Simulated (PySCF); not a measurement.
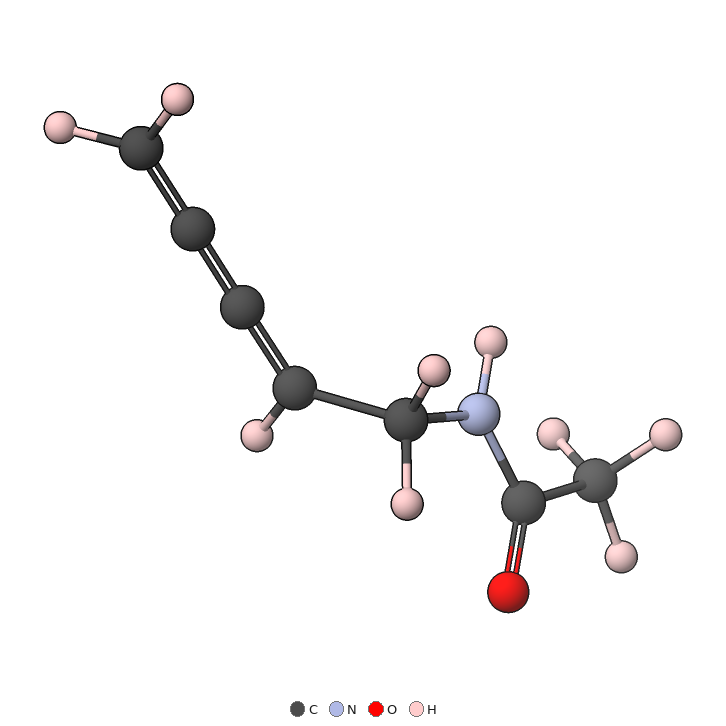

Computed geometry: PBE0-D3(BJ)/def2-SVP optimisation. No frequency run is at hand to confirm it as a minimum. Method: ωB97X-D/def2-SVPD in acetonitrile (IEF-PCM) (PySCF 2.14.0). Excitations: vertical, linear response.

Give the LUMO energy (Kohn–Sham orbital) at this level.

0.04 eV.

Give the dipole moment at this level.

5.04 D.

Give the brightest of the 6 lowest singlets at this level.

5.12 eV.

What is the lowest vertical singlet excitation?

4.13 eV.

The TDDFT wB97X-D/def2-SVPD run behind this (18 atoms in its input) took 65 s of wall time on one thread (processor not recorded).
